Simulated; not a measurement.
# Band gap of BeS (honeycomb bilayer) from density functionals to GW

Aim: the gap of BeS (honeycomb bilayer) at several levels of theory on one structure, with the time that each takes.

Program: an electronic-structure code. Level of theory: density functionals, hybrids and G0W0, plane waves, PAW. Results are calculated unless marked as measured.

### Step 1. Starting point

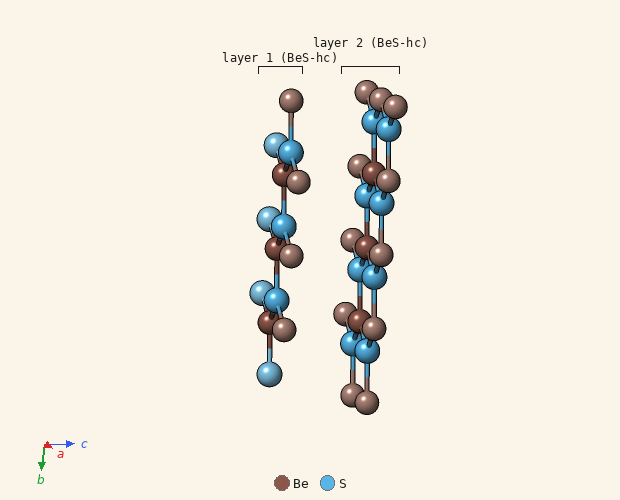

The starting structure, seen from the side, with the c axis across the page (beryllium brown, sulfur blue). 1×3×1 cells are drawn. Some periodic images of atoms are drawn too.

The cell holds 4 atoms: 2 Be and 2 S. Its edges and angles: a = 3.425 Å, b = 3.425 Å, c = 30.200 Å, α = 90.0°, β = 90.0°, γ = 120.0°. Regions: layer 1 (BeS-hc), 2 atoms (1 Be and 1 S); layer 2 (BeS-hc), 2 atoms (1 Be and 1 S). Vacuum lies along c.

The structure was relaxed with PBEsol-D3(BJ). The runs that relaxed it are not among those shown. The default PAW set here is soft_2. Its files were made with PBE. The Coulomb interaction is cut off across the vacuum.

### Step 2. PBEsol on the 6×6×1 mesh

Levels along a band path and on the mesh show where this functional puts the band edges.

This step: DFT, PBEsol, plane waves, PAW.

File input.yaml:

```yaml
crystal:
  lattice:
    - [3.4246351979, 0.0, 0.0]
    - [-1.712317599, 2.9658210801, 0.0]
    - [0.0, 0.0, 30.2]
  atoms:
    - { symbol: Be, position: [0.3333333333, 0.6666666667, 0.4425510562] }
    - { symbol: S, position: [0.6666666667, 0.3333333333, 0.4420772014] }
    - { symbol: Be, position: [0.3333333333, 0.6666666667, 0.5574489438] }
    - { symbol: S, position: [0.0, 0.0, 0.5579227986] }
  periodic: [true, true, false]
kpoints:
  mp_grid: { grid: [6, 6, 1] }
  band_path:
    path:
      - [0, 0, 0]
      - [0.5, 0, 0]
      - [0.3333333333333, 0.3333333333333, 0]
      - [0, 0, 0]
    npoints: 10
hamiltonian:
  xc: pbesol
scf:
  occupations: { method: fermi_dirac, width: 0.02 }
  n_extra_bands: 5
output:
  eigenvalues: true
  write_density: true
  write_potential: true
  elf: true
  volumetric_format: npy
```

The run is started by

```
$ dft run input.yaml --threads 4 --pin off --max-ram 17510MiB --backend cpu --events-out ev --progress --plain --runs-dir out
```

Numbers of over 12 decimals in the logs are rounded to 6 here.

The log of the run:

```text
scf.n_extra_bands = 5 over 8 filled bands (N_el = 16.0): the run solves 13 bands
Engine: dft, aarch64-unknown-linux-gnu
Pseudopotentials: kind: paw
Pseudopotential: Be, paw, valence charge 2, recommended cutoff 420 eV (normal), Be.paw
Pseudopotential: S, paw, valence charge 6, recommended cutoff 420 eV (normal), S.paw
Functional definition: PBEsol
  exchange = pbesol_x
  correlation = pbesol_c
Crystal: 4 atoms, lattice volume = 306.737 Å³
Basis set: ecut = 420 eV, 6005 PW (Γ)
Bands: 13, of which v1, the nominal top of the filled ones, is band 8 counted from 1 (7 counted from 0)
Symmetry: 12 space group operations
Space group: P-3m1 (ITA 164), of the structure as read, at distance tolerance 6.7e-5 Å
k-points: 7 of 36
Non-local potential: Be, projectors of the file, l = 0: 2, l = 1: 2, l = 2: 1
Non-local potential: S, projectors of the file, l = 0: 2, l = 1: 2, l = 2: 2
PAW form: soft (Blöchl's): semilocal exchange-correlation on the pseudo side does not see the compensation charge
PAW frozen core: Be, regenerated for the run's functional, and the local potential with it (the file was generated under x = pbe(κ = 0.804, μ = 0.219515), c = pbe(β = 0.066725))
PAW frozen core: S, regenerated for the run's functional, and the local potential with it (the file was generated under x = pbe(κ = 0.804, μ = 0.219515), c = pbe(β = 0.066725))
PAW one-centre angular grid: Be, 110 points (default); XC on 64 Gauss nodes
PAW one-centre angular grid: S, 110 points (default); XC on 64 Gauss nodes
Initial density: superposition of atomic densities (neutral atoms: chi_scale 0, normalization atom), corrected by the library's trained network
Initial wavefunctions: pseudopotential atomic-orbital guess
Functional: x = pbesol(κ = 0.804, μ = 0.123457), c = pbesol(β = 0.046)
SCF iter   1: F=—  HF=-1953.759283 eV  |F-HF|=—  |Δ(HF+E_count)|=         —  Δρ=2.02e-3  dr2=3.48e-2  ethr=1.77e-3  ⟨swp⟩=15.3  Hψ=1047  notcnv=0
preconditioner: auto → none  [insulator: Δε(μ)=3.618 eV  Ē_g=10.676 eV  σ=0.020 eV  W_gap=1.00  n_scr=16 (ndim 8)  ℏωp=8.5 eV  f_vac=0.737  D(μ)=0.00/eV (n_scr^D=0)  ε∞_Penn≈1.6]
SCF iter   2: F=—  HF=-1953.750760 eV  |F-HF|=—  |Δ(HF+E_count)|=   8.52e-3  Δρ=8.17e-4  dr2=5.89e-3  ethr=2.18e-4  ⟨swp⟩=3.7  Hψ=267  notcnv=0  defer=7
SCF iter   3: F=—  HF=-1953.750080 eV  |F-HF|=—  |Δ(HF+E_count)|=   6.80e-4  Δρ=4.19e-4  dr2=1.96e-3  ethr=3.68e-5  ⟨swp⟩=3.0  Hψ=196  notcnv=0  defer=7
SCF iter   4: F=—  HF=-1953.749785 eV  |F-HF|=—  |Δ(HF+E_count)|=   2.95e-4  Δρ=1.71e-4  dr2=1.22e-4  ethr=1.23e-5  ⟨swp⟩=2.9  Hψ=166  notcnv=0  defer=7
SCF iter   5: F=—  HF=-1953.749888 eV  |F-HF|=—  |Δ(HF+E_count)|=   1.03e-4  Δρ=3.44e-5  dr2=3.32e-6  ethr=7.60e-7  ⟨swp⟩=3.0  Hψ=164  notcnv=0  defer=7
SCF iter   6: F=—  HF=-1953.749904 eV  |F-HF|=—  |Δ(HF+E_count)|=   1.53e-5  Δρ=6.27e-6  dr2=1.01e-7  ethr=2.08e-8  ⟨swp⟩=2.7  Hψ=179  notcnv=0  defer=7
SCF iter   7: F=-1953.749904 eV  HF=-1953.749904 eV  |F-HF|=1.20e-9  |Δ(HF+E_count)|=   2.40e-7  Δρ=7.04e-7  dr2=2.49e-9  ethr=6.25e-10  ⟨swp⟩=13.4  Hψ=578  notcnv=0
SCF 1 converged in 7 iterations: F = -1953.749904 eV  dr2 = 2.49e-9
[...]
NSCF: frozen V_eff on 31 k-points
WARN: The output density's exchange-correlation potential varies sharply where the density is thin. Do not read a vacuum level from v_tot or v_xc, or from such a field of the output density. On a cell that repeats whose density bears no net charge and no dipole along the vacuum's axis use v_es (v_loc + v_h of the components); under efield.dipole_correction with no amplitude use v_es + v_field, which holds any externa [...]
SCF converged after 7 iterations
Free energy (F): -1953.749904 eV
Harris-Foulkes:  -1953.749904 eV  (|F-HF|=1.20e-9)
Internal energy: -1953.749904 eV  (E = F + TS)
E sigma→0 (E₀):  -1953.749904 eV
Fermi energy:    -4.688340 eV
--- Per-component energies (eV) ---
  E_band       = -175.420511
  E_kinetic    = 254.587730
  E_local      = -12760.814572  (includes V_loc(G=0)·N_el)
  E_nonlocal   = 66.555484
  E_hartree    = 6246.184054
  E_xc         = -230.618635
  E_vxc        = -215.150766  (∫ρ·V_xc dr)
  E_paw        = -1283.182732  (= ΣΔE_a)
  E_vpaw       = -12.963992  (= ΣTr[D̂ρ^β])
  E_aug_tail   = 0.000002  (compensation charges beyond the density's cutoff)
  E_ewald      = 5753.395805
  E_core_change = 0.142961  (= ΣΔE_core)
  E_smearing   = -0.000000  (= −TS)
  E_closure    = 0.000000  (closes the sum)
  Σ components = -1953.749904   (vs F -1953.749904, Δ=0.00e0)
--- Band table (eV; the first three rows and the last of 7) ---
  k-point 0: bands = [... 4 lower, -7.0268, -7.0268, -7.0254, -7.0254, -1.5295 (-1.5295°), -0.6110 (-0.6131°), 0.0382, 0.0382, ... 1 higher]
  k-point 1: bands = [... 4 lower, -8.2237, -7.6402, -7.5336, -7.4437, -1.0291 (-1.0291°), -0.5436 (-0.5436°), -0.1572 (-0.1586°), -0.0097, ... 1 higher]
  k-point 2: bands = [... 4 lower, -8.2588, -8.1337, -7.9603, -6.9678, -1.6117, -1.1072, -0.7558, -0.2946, ... 1 higher]
  k-point 6: bands = [... 4 lower, -10.4028, -10.0892, -6.5369, -6.5369, -2.8555, -1.0664, 1.4772, 1.4772, ... 1 higher]
  ° read free of the cell's end (the report's vacuum.weakly_bound_levels)
```

Run time: 1.7 s. Hardware: 4 threads of Arm Neoverse V1, shared host; peak memory 0.48 GiB; 6 s of CPU time.

Numbers from this step:

```yaml
filled_bands: 8
gap: 3.624 eV
valence_top_at: k = (0.300, 0.300, 0.000)
conduction_bottom_at: K
least_direct_gap: 3.668 eV
cell_height: 30.20 Å
thickness_between_outer_atoms: 3.499 Å
ionisation_potential_top_face: 6.480 eV
electron_affinity_top_face: 2.856 eV
```

Over mesh and path the gap is 3.624 eV, from k = (0.300, 0.300, 0.000) to k = (0.333, 0.333, 0.000). The least direct gap found is 3.668 eV, at k = (0.350, 0.300, 0.000). On the 6×6×1 mesh alone the same run gives 3.681 eV, so that mesh misses an edge of PBEsol: 3.681 − 3.624 = +0.057 eV. The program's warnings for this run: xc potential rough in thin density.

### Step 3. PBEsol+SOC on the 6×6×1 mesh

This run has two-component orbitals with spin-orbit coupling.

This step: DFT, PBEsol with spin-orbit coupling, plane waves, PAW.

input.yaml, the sections that differ from step 2:

```yaml
kpoints:
  mp_grid: { grid: [6, 6, 1] }
  band_path:
    path:
      - [0.0, 0.0, 0.0]
      - [0.5, 0.0, 0.0]
      - [0.3333333333, 0.3333333333, 0.0]
      - [0.3, 0.3, 0.0]
      - [0.35, 0.3, 0.0]
    npoints: 1
scf:
  occupations: { method: fixed }
  n_extra_bands: 10
magnetization:
  noncollinear: true
  spin_orbit: true
# crystal, hamiltonian, output: as in step 2
```

The log of the run:

```text
[...]
non-collinear run that drives no moment, with spin-orbit: no starting moment large enough to seed its density (crystal.atoms[].spin), no starting occupations that ask for one, no magnetisation constraint and no magnetic field, so the semilocal B_xc is pinned to zero
Crystal: 4 atoms, lattice volume = 306.737 Å³
Basis set: ecut = 420 eV, 6005 PW (Γ)
Bands: 26, of which v1, the nominal top of the filled ones, is band 16 counted from 1 (15 counted from 0)
Symmetry: 12 space group operations + 12 with time reversal
[...]
k-points: 7 of 36
Projection manifold: j_resolved (fully-relativistic pseudo-atomic orbitals)
[...]
SCF iter   1: F=—  HF=-1954.397765 eV  |F-HF|=—  |Δ(HF+E_count)|=         —  Δρ=2.25e-2  dr2=1.91e0  dr2_m=0.00e0 (ungated)  ethr=3.10e-3  |M|=0.00e0 ∫|m|=0.00e0 μB  |m|>n=0.0e0 m-floor=0.0e0 τ_xc=0.0e0  β_m=0.30  ⟨swp⟩=10.4  Hψ=625  notcnv=0  defer=38
[...]
site 1: m = (+0.0000, +0.0000, +0.0000) μB, |m| = 0.0000 μB  (R = 0.82 Å)
  site 2: m = (+0.0000, +0.0000, +0.0000) μB, |m| = 0.0000 μB  (R = 0.82 Å)
  site 3: m = (+0.0000, +0.0000, +0.0000) μB, |m| = 0.0000 μB  (R = 0.82 Å)
Free energy (F): -1953.760997 eV
[...]
Internal energy: -1953.760997 eV  (E = F + TS)
E sigma→0 (E₀):  -1953.760997 eV
Fermi energy:    -6.536783 eV
[...]
--- Band table (eV; the first three rows and the last of 7) ---
  k-point 0: bands = [... 12 lower, -6.9984, -6.9984, -6.9972, -6.9972, -1.5295 (-1.5295°), -1.5295 (-1.5295°), -0.6108 (-0.6130°), -0.6108 (-0.6130°), ... 6 higher]
  k-point 1: bands = [... 12 lower, -7.5311, -7.5311, -7.4416, -7.4416, -1.0291 (-1.0292°), -1.0291 (-1.0292°), -0.5437 (-0.5437°), -0.5437 (-0.5437°), ... 6 higher]
  k-point 2: bands = [... 12 lower, -7.9585, -7.9585, -6.9674, -6.9674, -1.6118, -1.6118, -1.1074, -1.1074, ... 6 higher]
  k-point 6: bands = [... 12 lower, -6.5371, -6.5371, -6.5368, -6.5368, -2.8557, -2.8557, -1.0666, -1.0666, ... 6 higher]
  ° read free of the cell's end (the report's vacuum.weakly_bound_levels)
[key lines of the parts left out:]
SCF converged after 8 iterations
Magnetization: |M| = 0.0000 μB,  M = (+0.0000, +0.0000, +0.0000) μB
```

It took 9 s on 4 threads; peak memory 1 GiB.

This step gave:

| Item | Value |
| --- | --- |
| gap | 3.624 eV |
| valence top at | k = (0.300, 0.300, 0.000) |
| conduction bottom at | K |
| least direct gap | 3.668 eV |
| cell height | 30.20 Å |
| thickness between outer atoms | 3.499 Å |
| ionisation potential (top face) | 6.480 eV |
| electron affinity (top face) | 2.856 eV |

Over mesh and listed points the gap is 3.624 eV, from k = (0.300, 0.300, 0.000) to k = (0.333, 0.333, 0.000). The least direct gap found is 3.668 eV, at k = (0.350, 0.300, 0.000). On the 6×6×1 mesh alone the same run gives 3.681 eV, so that mesh misses an edge of PBEsol+SOC: 3.681 − 3.624 = +0.057 eV. PBEsol+SOC against PBEsol: 3.624 − 3.624 = +0.000 eV, with the same mesh, set of files (read in its fully relativistic form for the spin-orbit run) and cutoff, and both edges at the same k points. The spin-orbit run sees mesh and listed points alone, so its gap is an upper bound: the coupling can move an edge off these points, and the change over the zone, its sign included where it is small, is not known. The program's warnings for this run: xc potential rough in thin density.

### Step 4. HSE06 on the 6×6×1 mesh

HSE06 mixes in a quarter of exact exchange at short range.

This step: DFT, HSE06, plane waves, PAW.

Changes to input.yaml since step 3:

```diff
@@ -22,14 +22,7 @@
 hamiltonian:
-  xc: pbesol
+  xc: hse06
 scf:
   occupations: { method: fixed }
-  n_extra_bands: 10
-magnetization:
-  noncollinear: true
-  spin_orbit: true
+  n_extra_bands: 5
 output:
   eigenvalues: true
-  write_density: true
-  write_potential: true
-  elf: true
-  volumetric_format: npy
```

The log of the run:

```text
[...]
davidson cushion auto → on  (no smearing: the cushion is to keep the highest requested band from converging to the state above it; pin scf.eigensolver.cushion to override)
Crystal: 4 atoms, lattice volume = 306.737 Å³
Basis set: ecut = 420 eV, 6005 PW (Γ)
Bands: 13, of which v1, the nominal top of the filled ones, is band 8 counted from 1 (7 counted from 0)
Symmetry: 12 space group operations
[...]
k-points: 7 of 36
[...]
k-point 0: bands = [... 4 lower, -7.7277, -7.7277, -7.7250, -7.7250, -1.1610, -0.4642, 0.2332, 0.5631, ... 1 higher]
  k-point 1: bands = [... 4 lower, -9.0056, -8.3784, -8.2635, -8.1687, -0.6169, -0.0944, 0.2151, 0.4329, ... 1 higher]
  k-point 2: bands = [... 4 lower, -9.0498, -8.9161, -8.6831, -7.6515, -1.0423, -0.5034, -0.1196, 0.2835, ... 1 higher]
  k-point 6: bands = [... 4 lower, -11.4060, -11.1070, -7.1991, -7.1991, -2.3150, -0.4321, 2.0516, 2.0516, ... 1 higher]
  the weakly bound empty levels are not read free of the cell's end (exact_exchange)
[key lines of the parts left out:]
Free energy (F): -1994.609332 eV
Fermi energy:    -7.199060 eV
```

Run time: 50 s. Hardware: 4 threads; peak memory 1.4 GiB; 3.2 min of CPU time.

This step gave:

```
gap                             : 4.824 eV
valence top at                  : k = (0.300, 0.300, 0.000)
conduction bottom at            : K
least direct gap                : 4.866 eV
ionisation potential (top face) : 7.139 eV
electron affinity (top face)    : 2.315 eV
exact-exchange fraction         : 0.25
```

Over mesh and listed points the gap is 4.824 eV, from k = (0.300, 0.300, 0.000) to k = (0.333, 0.333, 0.000). The least direct gap found is 4.866 eV, at k = (0.350, 0.300, 0.000). On the 6×6×1 mesh alone the same run gives 4.884 eV, so that mesh misses an edge of HSE06: 4.884 − 4.824 = +0.060 eV. HSE06 against PBEsol: 4.824 − 3.624 = +1.200 eV, with the same mesh, files and cutoff, and both edges at the same k points.

### Step 5. G0W0@PBEsol, 6×6×1 mesh, 452 empty bands, screening to 75 eV

G0W0 replaces the xc potential by a self-energy built once from the orbitals of the start. Levels are corrected in the window of bands that the input names, at points of the mesh.

This step: G0W0 on PBEsol, plane waves, PAW.

Changes to input.yaml since step 4:

```diff
@@ -13,16 +13,12 @@
   mp_grid: { grid: [6, 6, 1] }
-  band_path:
-    path:
-      - [0.0, 0.0, 0.0]
-      - [0.5, 0.0, 0.0]
-      - [0.3333333333, 0.3333333333, 0.0]
-      - [0.3, 0.3, 0.0]
-      - [0.35, 0.3, 0.0]
-    npoints: 1
 hamiltonian:
-  xc: hse06
+  xc: pbesol
 scf:
   occupations: { method: fixed }
-  n_extra_bands: 5
-output:
-  eigenvalues: true
+  convergence: { dr2_threshold: 1.0e-10 }
+gw:
+  n_empty_bands: 452
+  ecut_chi: 75.0
+  qp_bands: [v2, c2]
+  qp_kpoints: band_edges
+  screening: { model: contour_deformation }
```

The log of the run:

```text
[...]
Crystal: 4 atoms, lattice volume = 306.737 Å³
Basis set: ecut = 420 eV, 6005 PW (Γ)
Bands: 12, of which v1, the nominal top of the filled ones, is band 8 counted from 1 (7 counted from 0)
Symmetry: 12 space group operations
[...]
k-points: 7 of 36
[...]
1    10     -0.5435    -5.5789    -3.5184   -10.2843  0.8105     0.6651     0.6434  root
[...]
6     7     -6.5368   -17.3564     1.9572   -14.1964  0.7694    -7.7655    -7.7397  root
     6     8     -6.5368   -17.3564     1.9572   -14.1964  0.7694    -7.7655    -7.7397  root
     6     9     -2.8555    -4.2114    -3.4389    -8.5723  0.8057    -1.9217    -1.9335  root
     6    10     -1.0663    -4.0789    -3.8917    -9.0150  0.7903    -0.0004    -0.0220  root
[key lines of the parts left out:]
SCF converged after 9 iterations
Free energy (F): -1953.749904 eV
Fermi energy:    -6.536840 eV
```

Elapsed: 94 s, on 4 threads; peak memory 2.5 GiB; 6.1 min of CPU time.

Numbers from this step:

* bands summed: 460
* plane waves in the screening matrix: 481
* G0W0 gap over the corrected points: 5.806 eV
* k of the valence top: 0.3333, 0.3333, 0
* k of the conduction bottom: 0.3333, 0.3333, 0
* starting gap on the mesh: 3.681 eV
* Z at the valence top: 0.7694
* Z at the conduction bottom: 0.8057
* least direct G0W0 gap over the corrected points: 5.806 eV

Over 6 of 7 irreducible mesh points the G0W0 gap is 5.806 eV, direct, at k = (0.333, 0.333, 0.000). The PBEsol gap of this run on the mesh is 3.681 eV. The two states that bound the G0W0 gap lie that far apart at the start, so the correction of the gap is 5.806 − 3.681 = +2.125 eV.

### Step 6. The ladder

Each gap is the least one over the points named; times are wall times on shared hosts, not benchmarks. A G0W0 time includes the run's own self-consistent start. Runs with listed points see these and the mesh alone, so an edge that moves elsewhere is missed. Rows marked * are further runs, not shown as steps, whose inputs differ from the G0W0 step on the same start in the columns given; solver thresholds can differ too.

```csv
level,mesh,"files, cutoff","bands summed, screening",points,gap (eV),valence top,conduction bottom,least direct gap (eV),time
PBEsol,6×6×1,"soft_2 PAW, 420 eV",-,mesh and path,3.624,"(0.300, 0.300, 0.000)","(0.333, 0.333, 0.000)",3.668,1.7 s
PBEsol+SOC,6×6×1,"soft_2 PAW, 420 eV",-,mesh and listed points,3.624,"(0.300, 0.300, 0.000)","(0.333, 0.333, 0.000)",3.668,9 s
HSE06,6×6×1,"soft_2 PAW, 420 eV",-,mesh and listed points,4.824,"(0.300, 0.300, 0.000)","(0.333, 0.333, 0.000)",4.866,50 s
G0W0@PBEsol*,6×6×1,"soft_2 PAW, 420 eV","190, 41 eV",6 of 7 irreducible mesh points,5.705,"(0.333, 0.333, 0.000)","(0.333, 0.333, 0.000)",5.705,22 s
G0W0@PBEsol,6×6×1,"soft_2 PAW, 420 eV","460, 75 eV",6 of 7 irreducible mesh points,5.806,"(0.333, 0.333, 0.000)","(0.333, 0.333, 0.000)",5.806,94 s
```

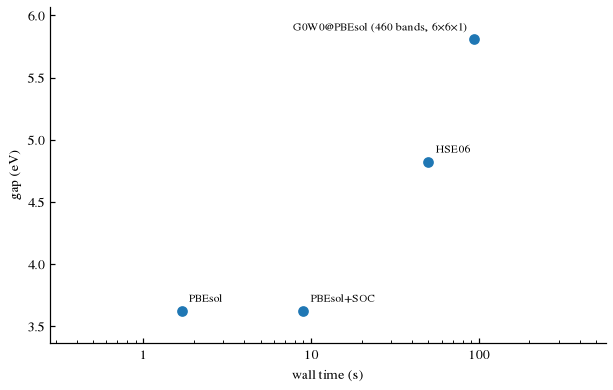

Gap against wall time for the runs shown as steps.

### Step 7. Results

```
PBEsol, over mesh and path                                          : 3.624 eV
PBEsol+SOC, over mesh and listed points                             : 3.624 eV
HSE06, over mesh and listed points                                  : 4.824 eV
G0W0@PBEsol (460 bands, 6×6×1), over 6 of 7 irreducible mesh points : 5.806 eV
known limits                                                        : finite bands, screening cutoff and k mesh; no spin-orbit coupling in G0W0
```

What this shows: The rows run from 3.624 eV (PBEsol+SOC) to 5.806 eV (G0W0@PBEsol (460 bands, 6×6×1)). They differ in bands and screening cutoff of G0W0 and the points over which the gap was sought as well as in level, so only pairs that share these are like for like. PBEsol+SOC against PBEsol: 3.624 − 3.624 = +0.000 eV, with the same mesh, set of files (read in its fully relativistic form for the spin-orbit run) and cutoff, and both edges at the same k points. The spin-orbit run sees mesh and listed points alone, so its gap is an upper bound: the coupling can move an edge off these points, and the change over the zone, its sign included where it is small, is not known. HSE06 against PBEsol: 4.824 − 3.624 = +1.200 eV, with the same mesh, files and cutoff, and both edges at the same k points. G0W0@PBEsol (460 bands, 6×6×1) moves the gap of its own start on the mesh by 5.806 − 3.681 = +2.125 eV, between the same two levels. Over mesh and path, PBEsol puts the valence top at k = (0.300, 0.300, 0.000), where no G0W0 correction was computed. The G0W0 gap over the whole zone is therefore not known from this run; at its settings it can only be equal to or under the 5.806 eV found, and no correction is carried over from another point. For the start itself the gap is 3.624 eV over mesh and path and 3.681 eV on the mesh of the G0W0 run. What spin-orbit coupling does to the G0W0 levels was not computed, so no sum with the G0W0 gap is formed. For G0W0@PBEsol: from 190 bands and 41 eV to 460 bands and 75 eV the gap moves by 5.806 − 5.705 = +0.101 eV; bands and screening cutoff rise together, so their parts are not told apart. Two runs can't test a law of convergence, so the limit is not known. The G0W0 runs are scalar-relativistic. No pair of G0W0 runs that differ in the mesh alone is shown (6×6×1 is a supercell whose nearest images lie 21 Å apart), so the error from the mesh is not known here. G0W0 is shown with one set of atomic data (soft_2 PAW), so the error from the files is not known here.

[Paths, hosts, dates, memory and timing lines, banners, echoed tables and standing remarks are left out of the program output.]

[Logs are printed without paths, hosts, clocks, repeated set-up lines and the standing remarks that a program may print on its own settings, such as how far it seeks lower states.]

[Runs of the session that timed out or met a known fault of the program may be left out.]

[Cells called generated may have been cut or substituted from an entry of the Crystallography Open Database or the Materials Project.]

[Hosts, paths, dates, database ids (printed as entryN), source tags and the programs' standing remarks are cut or masked in the printed files.]
